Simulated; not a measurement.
# YC₂: geometry relaxation

- system: YC₂ (P6₃/mmc, 6 atoms in the cell)
- method: DFT PBEsol, scalar-relativistic, plane waves, PAW, no spin polarisation

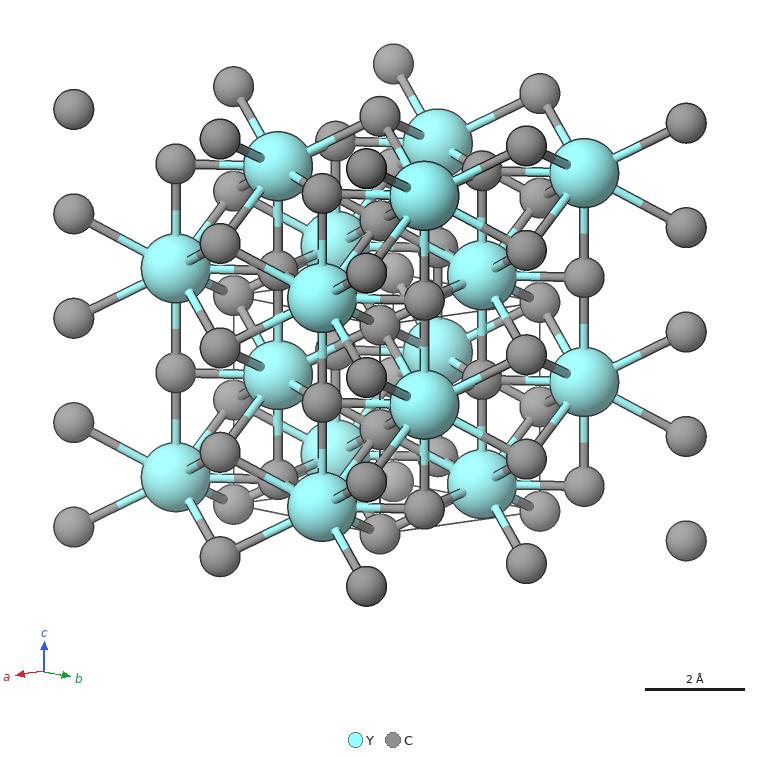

*The input geometry (ball-and-stick view of the cell of the calculation, repeated 2 × 2 × 2, seen at an oblique angle).*

### Input
```yaml
crystal:
  lattice:
    - [3.6, 0.0, 0.0]
    - [-1.8, 3.11769145, 0.0]
    - [0.0, 0.0, 4.439]
  atoms:
    - { symbol: "Y", position: [0.33333333, 0.66666667, 0.75] }
    - { symbol: "Y", position: [0.66666667, 0.33333333, 0.25] }
    - { symbol: C, position: [0.0, 0.0, 0.0] }
    - { symbol: C, position: [0.0, 0.0, 0.5] }
    - { symbol: C, position: [0.33333333, 0.66666667, 0.25] }
    - { symbol: C, position: [0.66666667, 0.33333333, 0.75] }
basis:
  ecutwfc: 420
kpoints:
  mp_grid: { grid: [6, 6, 4] }
hamiltonian:
  xc: pbesol
scf:
  occupations: { method: gaussian, width: 0.1 }
output:
  forces: true
  stress: true
  eigenvalues: true
relax:
  adjacent_minimum: "off"
  f_tol: 0.05
  max_steps: 60
  cell: { stress_tol: 1.2, p_target: 120.0 }
```

Hardware: 2 threads of Intel Xeon @ 2.50GHz (Skylake/Cascade Lake), 189 GiB of memory available, shared host.

Command:
```bash
dft run input.yaml --threads 2 --pin off --max-ram 5120MiB --backend cpu --events-out ev --progress --plain --runs-dir out
```

### What the program printed
```
Engine: dft, x86_64-unknown-linux-gnu
Pseudopotentials: kind: paw
Pseudopotential: Y, paw, valence charge 11, recommended cutoff 420 eV (normal), Y.paw
Pseudopotential: C, paw, valence charge 4, recommended cutoff 420 eV (normal), C.paw
Functional definition: PBEsol
  exchange = pbesol_x
  correlation = pbesol_c
Crystal: 6 atoms, lattice volume = 49.822 Å³
Basis set: ecut = 420 eV, 975 PW (Γ), exchange–correlation on 50×50×60 points (8 copies of the dense FFT grid, shifted against one another)
Bands: 25, of which v1, the nominal top of the filled ones, is band 19 counted from 1 (18 counted from 0)
Symmetry: 24 space group operations
Space group: P63/mmc (ITA 194), of the structure as read, at distance tolerance 3.7e-5 Å
k-points: 21 of 144
Non-local potential: Y, projectors of the file, l = 0: 3, l = 1: 2, l = 2: 2, l = 3: 1
Non-local potential: C, projectors of the file, l = 0: 2, l = 1: 2, l = 2: 1
PAW form: soft (Blöchl's): semilocal exchange-correlation on the pseudo side does not see the compensation charge
PAW frozen core: Y, regenerated for the run's functional, and the local potential with it (the file was generated under x = pbe(κ = 0.804, μ = 0.2195149727645171), c = pbe(β = 0.06672455060314922))
PAW frozen core: C, regenerated for the run's functional, and the local potential with it (the file was generated under x = pbe(κ = 0.804, μ = 0.2195149727645171), c = pbe(β = 0.06672455060314922))
PAW one-centre angular grid: Y, 590 points (default); XC on 64 Gauss nodes
PAW one-centre angular grid: C, 110 points (default); XC on 64 Gauss nodes
Initial density: superposition of atomic densities (neutral atoms: chi_scale 0, normalization atom), corrected by the library's trained network
Initial wavefunctions: pseudopotential atomic-orbital guess
Functional: x = pbesol(κ = 0.804, μ = 0.12345679012345678), c = pbesol(β = 0.046)
SCF iter   1: F=—  HF=-8561.609993 eV  |F-HF|=—  |Δ(HF+E_count)|=         —  Δρ=3.08e-2  dr2=7.93e-1  ethr=1.77e-3  ⟨swp⟩=5.1  Hψ=2352  notcnv=0
preconditioner: auto → Kerker (q_TF=auto, 2.608 Å⁻¹)  [metal: Δε(μ)=0.024 eV  Ē_g=13.472 eV  σ=0.100 eV  W_gap=0.13  n_scr=20 (ndim 8)  ℏωp=30.7 eV  f_vac=0.000  D(μ)=3.15/eV (n_scr^D=22)]
SCF iter   2: F=—  HF=-8561.531605 eV  |F-HF|=—  |Δ(HF+E_count)|=   7.84e-2  Δρ=1.74e-2  dr2=2.69e-1  ethr=1.77e-3  ⟨swp⟩=1.0  Hψ=693  notcnv=0
SCF iter   3: F=—  HF=-8561.491498 eV  |F-HF|=—  |Δ(HF+E_count)|=   4.01e-2  Δρ=1.99e-3  dr2=1.06e-3  ethr=7.09e-4  ⟨swp⟩=2.0  Hψ=652  notcnv=0  defer=2
SCF iter   4: F=—  HF=-8561.491166 eV  |F-HF|=—  |Δ(HF+E_count)|=   3.32e-4  Δρ=4.93e-4  dr2=2.18e-4  ethr=2.80e-6  ⟨swp⟩=2.3  Hψ=820  notcnv=0  defer=3
SCF iter   5: F=—  HF=-8561.491131 eV  |F-HF|=—  |Δ(HF+E_count)|=   3.55e-5  Δρ=1.02e-4  dr2=6.67e-6  ethr=5.73e-7  ⟨swp⟩=1.8  Hψ=604  notcnv=0  defer=3
SCF iter   6: F=—  HF=-8561.491098 eV  |F-HF|=—  |Δ(HF+E_count)|=   3.28e-5  Δρ=1.05e-5  dr2=2.90e-8  ethr=2.63e-10  ⟨swp⟩=6.6  Hψ=2475  notcnv=0
SCF iter   7: F=-8561.491098 eV  HF=-8561.491098 eV  |F-HF|=5.17e-10  |Δ(HF+E_count)|=   2.31e-9  Δρ=1.44e-6  dr2=8.84e-10  ethr=7.64e-11  ⟨swp⟩=2.0  Hψ=1534  notcnv=0
SCF 1 converged in 7 iterations: F = -8561.491098 eV  dr2 = 8.84e-10
  greatest PAW one-centre occupation: 0.994 electrons in one spin orbital (limit 2), on the Y atom at site 1 (counted from 0), in its partial waves of l = 0
relax step   1: F+E_penalty+E_count = -8561.49109804 eV  Δ(F+E_penalty+E_count) = +0.000e0 eV  max|allowed force component| = 1.320e-15 eV/Å  Δτ_max = 0.0000 Å  P = +117.690 GPa  Ω = 49.822 Å³  (7 SCF iters, dr2 threshold 1.00e-7 eV, accepted)
Crystal: 6 atoms, lattice volume = 49.508 Å³
Initial density: handed on by an earlier stage of this run
Initial wavefunctions: those handed on with the density
iter 1 solved again at ethr=1.12e-6 eV; its pass at ethr=3.10e-3 eV (dr2=4.27e-4 eV) is discarded
SCF iter   1: F=—  HF=-8561.258329 eV  |F-HF|=—  |Δ(HF+E_count)|=         —  Δρ=8.54e-4  dr2=4.04e-4  ethr=1.12e-6  ⟨swp⟩=2.0  Hψ=2650  notcnv=0
preconditioner: auto → Kerker (q_TF=auto, 2.611 Å⁻¹)  [metal: Δε(μ)=0.027 eV  Ē_g=13.551 eV  σ=0.100 eV  W_gap=0.15  n_scr=20 (ndim 8)  ℏωp=30.8 eV  f_vac=0.000  D(μ)=3.95/eV (n_scr^D=52)]
SCF iter   2: F=—  HF=-8561.258235 eV  |F-HF|=—  |Δ(HF+E_count)|=   9.34e-5  Δρ=4.59e-4  dr2=1.26e-4  ethr=1.06e-6  ⟨swp⟩=1.0  Hψ=525  notcnv=0
SCF iter   3: F=—  HF=-8561.258209 eV  |F-HF|=—  |Δ(HF+E_count)|=   2.62e-5  Δρ=4.85e-5  dr2=1.24e-6  ethr=3.32e-7  ⟨swp⟩=2.0  Hψ=721  notcnv=0
iter 4 did not close the SCF: its close was put off for the readings that it lacked (scf_convergence_deferred on its scf_iter line)
SCF iter   4: F=-8561.258209 eV  HF=-8561.258209 eV  |F-HF|=8.03e-9  |Δ(HF+E_count)|=   3.37e-8  Δρ=7.44e-6  dr2=1.95e-8  ethr=3.26e-9  ⟨swp⟩=2.1  Hψ=780  notcnv=0
iter 5 did not close the SCF: its close was put off for the readings that it lacked (scf_convergence_deferred on its scf_iter line)
SCF iter   5: F=-8561.258209 eV  HF=-8561.258209 eV  |F-HF|=4.91e-11  |Δ(HF+E_count)|=  5.44e-10  Δρ=1.18e-6  dr2=3.17e-10  ethr=5.13e-11  ⟨swp⟩=2.0  Hψ=839  notcnv=0
SCF iter   6: F=-8561.258209 eV  HF=-8561.258209 eV  |F-HF|=1.82e-12  |Δ(HF+E_count)|=  2.55e-11  Δρ=1.60e-7  dr2=7.57e-12  ethr=1.00e-12  ⟨swp⟩=1.0  Hψ=1517  notcnv=0
SCF 2 converged in 6 iterations: F = -8561.258209 eV  dr2 = 7.57e-12
relax step   2: F+E_penalty+E_count = -8561.25820903 eV  Δ(F+E_penalty+E_count) = +2.329e-1 eV  max|allowed force component| = 7.459e-17 eV/Å  Δτ_max = 0.0000 Å  P = +121.008 GPa  Ω = 49.508 Å³  energy of the carried Pulay correction = +7.816e-4 eV  (6 SCF iters, dr2 threshold 6.00e-7 eV, accepted)
Crystal: 6 atoms, lattice volume = 49.603 Å³
iter 1 solved again at ethr=1.98e-7 eV; its pass at ethr=3.10e-3 eV (dr2=7.52e-5 eV) is discarded
SCF iter   1: F=—  HF=-8561.329532 eV  |F-HF|=—  |Δ(HF+E_count)|=         —  Δρ=3.24e-4  dr2=7.40e-5  ethr=1.98e-7  ⟨swp⟩=2.1  Hψ=2649  notcnv=0
preconditioner: auto → Kerker (q_TF=auto, 2.610 Å⁻¹)  [metal: Δε(μ)=0.026 eV  Ē_g=13.547 eV  σ=0.100 eV  W_gap=0.15  n_scr=20 (ndim 8)  ℏωp=30.7 eV  f_vac=0.000  D(μ)=3.98/eV (n_scr^D=52)]
SCF iter   2: F=—  HF=-8561.329493 eV  |F-HF|=—  |Δ(HF+E_count)|=   3.91e-5  Δρ=1.85e-4  dr2=2.57e-5  ethr=1.95e-7  ⟨swp⟩=1.0  Hψ=525  notcnv=0
iter 3 did not close the SCF: its close was put off for the readings that it lacked (scf_convergence_deferred on its scf_iter line)
SCF iter   3: F=-8561.329488 eV  HF=-8561.329489 eV  |F-HF|=6.18e-8  |Δ(HF+E_count)|=   4.45e-6  Δρ=1.53e-5  dr2=1.07e-7  ethr=6.76e-8  ⟨swp⟩=2.2  Hψ=654  notcnv=0
iter 4 did not close the SCF: its close was put off for the readings that it lacked (scf_convergence_deferred on its scf_iter line)
SCF iter   4: F=-8561.329489 eV  HF=-8561.329489 eV  |F-HF|=8.59e-10  |Δ(HF+E_count)|=   7.94e-9  Δρ=2.05e-6  dr2=1.85e-9  ethr=2.83e-10  ⟨swp⟩=2.2  Hψ=832  notcnv=0
iter 5 did not close the SCF: its close was put off for the readings that it lacked (scf_convergence_deferred on its scf_iter line)
SCF iter   5: F=-8561.329489 eV  HF=-8561.329489 eV  |F-HF|=3.64e-12  |Δ(HF+E_count)|=  6.00e-11  Δρ=3.94e-7  dr2=3.17e-11  ethr=4.88e-12  ⟨swp⟩=2.4  Hψ=925  notcnv=0
SCF iter   6: F=-8561.329489 eV  HF=-8561.329489 eV  |F-HF|=0.00e0  |Δ(HF+E_count)|=    0.00e0  Δρ=5.39e-8  dr2=8.87e-13  ethr=1.00e-12  ⟨swp⟩=1.0  Hψ=1134  notcnv=0
SCF 3 converged in 6 iterations: F = -8561.329489 eV  dr2 = 8.87e-13
relax step   3: F+E_penalty+E_count = -8561.32948855 eV  Δ(F+E_penalty+E_count) = -7.128e-2 eV  max|allowed force component| = 5.798e-16 eV/Å  Δτ_max = 0.0000 Å  P = +119.986 GPa  Ω = 49.603 Å³  energy of the carried Pulay correction = +5.428e-4 eV  (6 SCF iters, dr2 threshold 6.00e-7 eV, accepted)
Initial wavefunctions: pseudopotential atomic-orbital guess (no wavefunctions were taken with the density)
iter 1 solved again at ethr=1.41e-8 eV; its pass at ethr=3.10e-3 eV (dr2=5.35e-6 eV) is discarded
SCF iter   1: F=—  HF=-8561.329009 eV  |F-HF|=—  |Δ(HF+E_count)|=         —  Δρ=1.96e-5  dr2=2.97e-8  ethr=1.41e-8  ⟨swp⟩=3.0  Hψ=3877  notcnv=0
preconditioner: auto → Kerker (q_TF=auto, 2.610 Å⁻¹)  [metal: Δε(μ)=0.026 eV  Ē_g=13.547 eV  σ=0.100 eV  W_gap=0.14  n_scr=20 (ndim 8)  ℏωp=30.7 eV  f_vac=0.000  D(μ)=3.97/eV (n_scr^D=52)]
iter 2 did not close the SCF: its close was put off for the readings that it lacked (scf_convergence_deferred on its scf_iter line)
SCF iter   2: F=-8561.328978 eV  HF=-8561.328978 eV  |F-HF|=6.72e-9  |Δ(HF+E_count)|=   3.07e-5  Δρ=1.08e-5  dr2=9.25e-9  ethr=7.82e-11  ⟨swp⟩=2.0  Hψ=934  notcnv=0
iter 3 did not close the SCF: its close was put off for the readings that it lacked (scf_convergence_deferred on its scf_iter line)
SCF iter   3: F=-8561.328978 eV  HF=-8561.328978 eV  |F-HF|=7.09e-11  |Δ(HF+E_count)|=   8.25e-9  Δρ=1.41e-6  dr2=2.25e-10  ethr=2.43e-11  ⟨swp⟩=2.0  Hψ=741  notcnv=0
iter 4 did not close the SCF: its close was put off for the readings that it lacked (scf_convergence_deferred on its scf_iter line)
SCF iter   4: F=-8561.328978 eV  HF=-8561.328978 eV  |F-HF|=1.09e-11  |Δ(HF+E_count)|=  1.15e-10  Δρ=4.36e-7  dr2=4.34e-11  ethr=1.00e-12  ⟨swp⟩=1.0  Hψ=525  notcnv=0
iter 5 did not close the SCF: its close was put off for the readings that it lacked (scf_convergence_deferred on its scf_iter line)
SCF iter   5: F=-8561.328978 eV  HF=-8561.328978 eV  |F-HF|=0.00e0  |Δ(HF+E_count)|=    0.00e0  Δρ=9.27e-8  dr2=2.14e-12  ethr=1.00e-12  ⟨swp⟩=1.0  Hψ=525  notcnv=0
SCF iter   6: F=-8561.328978 eV  HF=-8561.328978 eV  |F-HF|=1.82e-12  |Δ(HF+E_count)|=    0.00e0  Δρ=2.71e-8  dr2=2.02e-13  ethr=1.00e-12  ⟨swp⟩=1.0  Hψ=1134  notcnv=0
SCF 4 converged in 6 iterations: F = -8561.328978 eV  dr2 = 2.02e-13
relax step   4: F+E_penalty+E_count = -8561.32897783 eV  Δ(F+E_penalty+E_count) = +5.107e-4 eV  max|allowed force component| = 8.020e-16 eV/Å  Δτ_max = 0.0000 Å  P = +119.972 GPa  Ω = 49.603 Å³  stress off target by 1.15e-1 GPa  SCF on the basis re-selected at this cell (its energy is not comparable with the rows above)  (6 SCF iters)
```

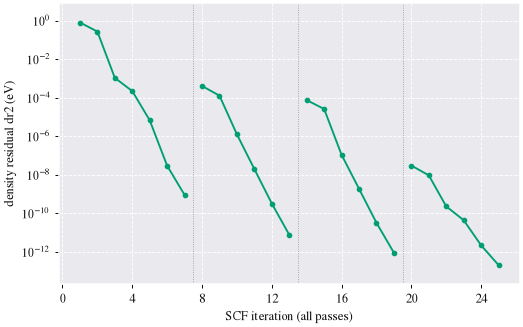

*Convergence of the self-consistent field: density residual dr2 against the SCF iteration. The dotted lines part the SCF passes of the relaxation: geometry steps, rejected trials and re-solves on a re-selected basis.*

The passes take 7, 6, 6 and 6 iterations.

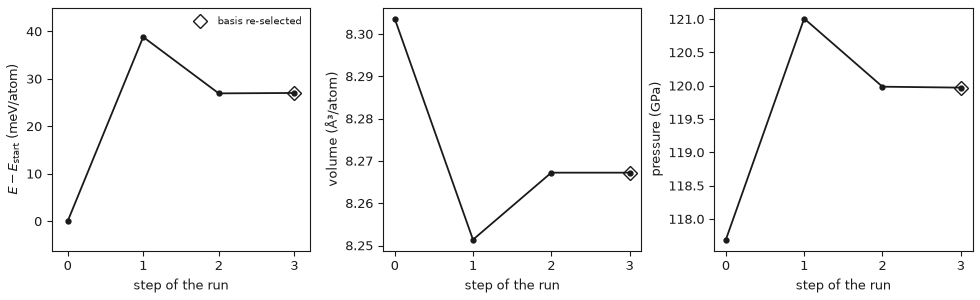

*Progress of the relaxation, step by step (the first geometry is step 0 here and step 1 in the log).*

No atom moves by more than 0.005 Å relative to the cell. Over 2 geometry steps the energy rises by 26.9 meV per atom. With the target pressure of 120 GPa, the enthalpy E + pV changes by −0.4 meV per atom. All forces vanish by symmetry, so only the cell relaxes. The pressure goes from 117.69 to 119.97 GPa. A last SCF at the same geometry on a re-selected plane-wave basis shifts the energy by +0.1 meV per atom.

```
basis re-selected at this cell: Δ(F+E_penalty+E_count) = +5.107e-4 eV, ΔP = -0.014 GPa vs the last step (what re-selecting the basis moved, of the pressure what is left beyond the Pulay correction that the steps carried, after the strain that the cell walked since its last selection, with what the two solves' SCF thresholds leave and, on support functions, any second-order correction that the steps lacked; it is no measure of the basis error at this ecutwfc). This SCF's stress stands 1.15e-1 GPa from its target on what of the cell is left free (relax.cell.stress_tol is 1.20e0 GPa) and its largest allowed force component is 8.02e-16 eV/Å (relax.f_tol is 5.00e-2 eV/Å): within both
SCF converged after 6 iterations
Free energy (F): -8561.328978 eV
Harris-Foulkes:  -8561.328978 eV  (|F-HF|=1.82e-12)
Internal energy: -8561.309117 eV  (E = F + TS)
E sigma→0 (E₀):  -8561.319047 eV
Entropy (-TS):   -0.019861 eV (-3.310 meV/atom)
Fermi energy:    18.728094 eV
--- Per-component energies (eV) ---
  E_band       = 173.520497
  E_kinetic    = 1012.652277
  E_local      = -715.295605  (includes V_loc(G=0)·N_el)
  E_nonlocal   = 223.729811
  E_hartree    = 224.522622
  E_xc         = -555.122277
  E_vxc        = -661.341667  (∫ρ·V_xc dr)
  E_paw        = -5927.604050  (= ΣΔE_a)
  E_vpaw       = -135.269588  (= ΣTr[D̂ρ^β])
  E_aug_tail   = 0.000026  (compensation charges beyond the density's cutoff)
  E_ewald      = -2824.573868
  E_core_change = 0.381948  (= ΣΔE_core)
  E_smearing   = -0.019861  (= −TS)
  E_closure    = 0.000000  (closes the sum)
  Σ components = -8561.328978   (vs F -8561.328978, Δ=0.00e0)
--- Forces (eV/Å), atoms counted from 1 ---
  atom   1  Y      0.00000000    -0.00000000     0.00000000
  atom   2  Y     -0.00000000     0.00000000     0.00000000
  atom   3  C      0.00000000    -0.00000000    -0.00000000
  atom   4  C      0.00000000     0.00000000     0.00000000
  atom   5  C      0.00000000    -0.00000000     0.00000000
  atom   6  C      0.00000000     0.00000000     0.00000000
  max |Σ_I F_I| component: 7.34e-17 eV/Å
--- Stress (GPa, compression-positive) ---
      119.900282       0.000000       0.000000
        0.000000     119.900282       0.000000
        0.000000       0.000000     120.114673
  P = ⅓ Tr σ = 119.9717 GPa (1199.717 kbar)
--- Band table (eV; the first three rows and the last of 21) ---
  k-point 0: bands = ["-21.6910", "-21.0169", "-3.5888", "-2.2469", "-2.2469", "-1.5415", "-1.5415", "-0.7869", "4.2101", "6.6116", "11.7209", "11.8864", "11.8864", "12.0699", "15.1519", "15.1519", "15.3711", "16.9311", "16.9311", "18.2980", "20.0806", "20.0806", "20.2828", "22.5680", "22.5680"]
  k-point 1: bands = ["-21.5974", "-21.1211", "-3.3143", "-2.1421", "-2.1421", "-1.6422", "-1.6422", "-1.4393", "5.0725", "6.9206", "10.9801", "11.9450", "11.9450", "12.3140", "13.7398", "13.7398", "16.0224", "16.4091", "18.7686", "18.7686", "19.3204", "21.0942", "21.0942", "22.3875", "22.3875"]
  k-point 2: bands = ["-21.3645", "-21.3645", "-2.5297", "-2.5297", "-1.8902", "-1.8902", "-1.8902", "-1.8902", "6.5433", "6.5433", "11.3914", "11.3914", "12.4560", "12.4560", "12.4560", "12.4560", "15.6279", "15.6279", "20.6646", "20.6646", "20.9299", "20.9299", "20.9299", "20.9299", "24.1906"]
  k-point 20: bands = ["-21.2466", "-21.2466", "-3.8509", "-3.8509", "-2.9096", "-2.9096", "-0.9978", "-0.9978", "8.5108", "8.5108", "10.6470", "10.6470", "11.9673", "11.9673", "15.2688", "15.2688", "17.3964", "17.3964", "18.4677", "18.4677", "19.2074", "19.2074", "22.3420", "22.3420", "26.9821"]
--- Relaxed structure (3 steps of the walk, 3 accepted, 1 SCFs on fresh bases) ---
  F+E_penalty+E_count = -8561.32897783 eV   max|allowed force component| = 8.020e-16 eV/Å   (the final SCF, on the basis selected at the relaxed cell)
  cell:  # Å, volume = 49.6033 Å³
    - [3.594624946959952, 0.0, 0.0]
    - [-1.797312473479976, 3.113036521144609, 0.0]
    - [0.0, 0.0, 4.432748145546255]
  atoms:
    - { symbol: Y, position: [0.3333333333333333, 0.6666666666666666, 0.7500000000000001] }
    - { symbol: Y, position: [0.6666666666666666, 0.3333333333333333, 0.25] }
    - { symbol: C, position: [1.0586108137988781e-34, 2.1878373764046185e-35, 0.0] }
    - { symbol: C, position: [1.0586108137988781e-34, 2.1878373764046185e-35, 0.5] }
    - { symbol: C, position: [0.3333333333333333, 0.6666666666666666, 0.25] }
    - { symbol: C, position: [0.6666666666666666, 0.3333333333333333, 0.7500000000000001] }
```

### Trajectory as extended XYZ (Å, eV, eV/Å), 4 frames, from step=1 to step=4
```
6
Lattice="3.6000 0.0000 0.0000 -1.8000 3.1177 0.0000 0.0000 0.0000 4.4390" Properties=species:S:1:pos:R:3:forces:R:3 step=1 energy=-8561.49110 pressure_GPa=117.69
Y     0.0000    2.0785    3.3293    0.0000   0.0000   0.0000
Y     1.8000    1.0392    1.1098    0.0000   0.0000   0.0000
C     0.0000    0.0000    0.0000    0.0000   0.0000   0.0000
C     0.0000    0.0000    2.2195    0.0000   0.0000   0.0000
C     0.0000    2.0785    1.1098    0.0000   0.0000   0.0000
C     1.8000    1.0392    3.3293    0.0000   0.0000   0.0000
6
Lattice="3.5929 0.0000 0.0000 -1.7965 3.1116 0.0000 0.0000 0.0000 4.4284" Properties=species:S:1:pos:R:3:forces:R:3 step=2 energy=-8561.25821 pressure_GPa=121.01
Y     0.0000    2.0744    3.3213    0.0000   0.0000   0.0000
Y     1.7965    1.0372    1.1071    0.0000   0.0000   0.0000
C     0.0000    0.0000    0.0000    0.0000   0.0000   0.0000
C     0.0000    0.0000    2.2142    0.0000   0.0000   0.0000
C     0.0000    2.0744    1.1071    0.0000   0.0000   0.0000
C     1.7965    1.0372    3.3213    0.0000   0.0000   0.0000
6
Lattice="3.5946 0.0000 0.0000 -1.7973 3.1130 0.0000 0.0000 0.0000 4.4327" Properties=species:S:1:pos:R:3:forces:R:3 step=3 energy=-8561.32949 pressure_GPa=119.99
Y     0.0000    2.0754    3.3246    0.0000   0.0000   0.0000
Y     1.7973    1.0377    1.1082    0.0000   0.0000   0.0000
C     0.0000    0.0000    0.0000    0.0000   0.0000   0.0000
C     0.0000    0.0000    2.2164    0.0000   0.0000   0.0000
C     0.0000    2.0754    1.1082    0.0000   0.0000   0.0000
C     1.7973    1.0377    3.3246    0.0000   0.0000   0.0000
6
Lattice="3.5946 0.0000 0.0000 -1.7973 3.1130 0.0000 0.0000 0.0000 4.4327" Properties=species:S:1:pos:R:3:forces:R:3 step=4 energy=-8561.32898 pressure_GPa=119.97
Y     0.0000    2.0754    3.3246    0.0000   0.0000   0.0000
Y     1.7973    1.0377    1.1082    0.0000   0.0000   0.0000
C     0.0000    0.0000    0.0000    0.0000   0.0000   0.0000
C     0.0000    0.0000    2.2164    0.0000   0.0000   0.0000
C     0.0000    2.0754    1.1082    0.0000   0.0000   0.0000
C     1.7973    1.0377    3.3246    0.0000   0.0000   0.0000
```

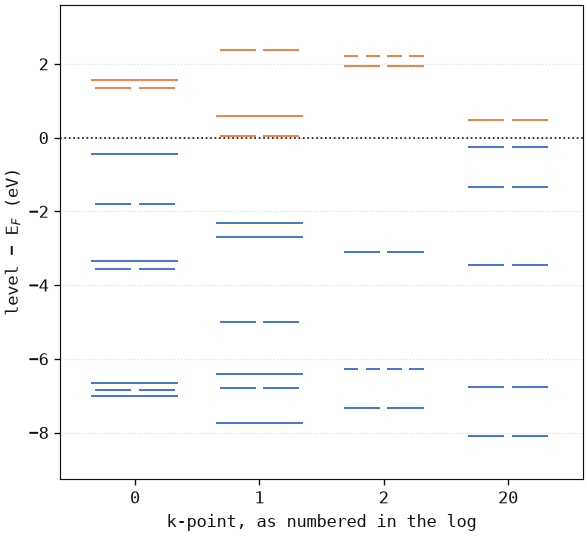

*Kohn–Sham levels near the Fermi level (dotted) at the few k-points that the log prints; levels within 0.02 eV of each other stand side by side.*

The system is metallic on the full mesh.

### Summary

```tsv
quantity	value
outcome	converged
space group (tolerance 0.01 Å)	P6₃/mmc (194)
electrons treated	38
free energy	−8561.3290 eV
Fermi energy	18.728 eV
gap on the k-point mesh	none (metallic)
pressure	119.97 GPa
final volume	49.60 Å³
largest force (length of the vector) at the end	under 0.001 eV/Å
final cell	a = 3.595 Å, b = 3.595 Å, c = 4.433 Å, α = 90.00°, β = 90.00°, γ = 120.00°
wall time	6.9 s (CPU time 12 s)
peak memory	0.36 GiB
```

### Remarks

The cell was relaxed to the target pressure of the input; what is minimised is then the enthalpy E + pV.
